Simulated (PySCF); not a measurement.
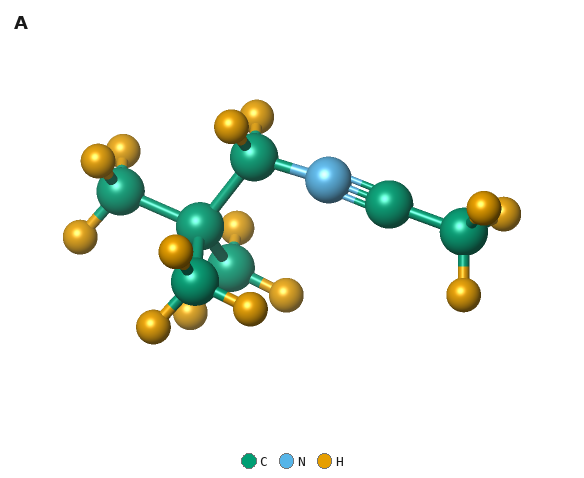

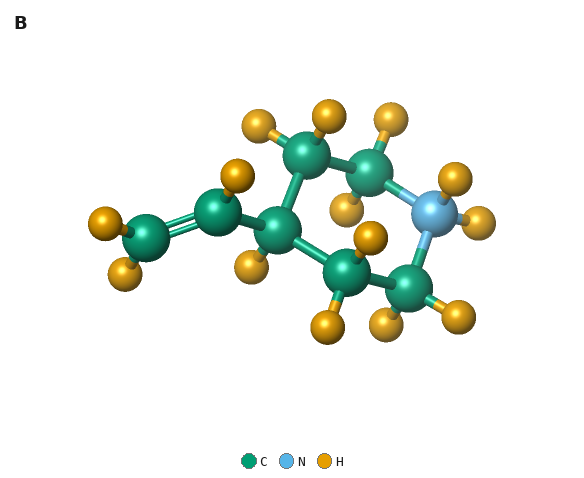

2 stationary structures of one formula. Charge +1, singlet. Geometries: GFN2-xTB. Electronic energies: PBE0/pcSseg-1 (PySCF 2.14.0), without zero-point energy. No frequency run is at hand to confirm each as a minimum. Each is one conformer, not always the lowest.

### Which is lowest in energy, and by how much?

B is lowest; A lies 0.461 eV above it. A is `CC#[N+]CC(C)(C)C`, B is `C=CC1CC[NH2+]CC1`.

Cost: of two timed runs behind this (PBE0/pcSseg-1 NMR shielding; inputs of 22 atoms), the shorter needed 37 s of wall time and the longer 71 s, on one thread (processor not recorded).
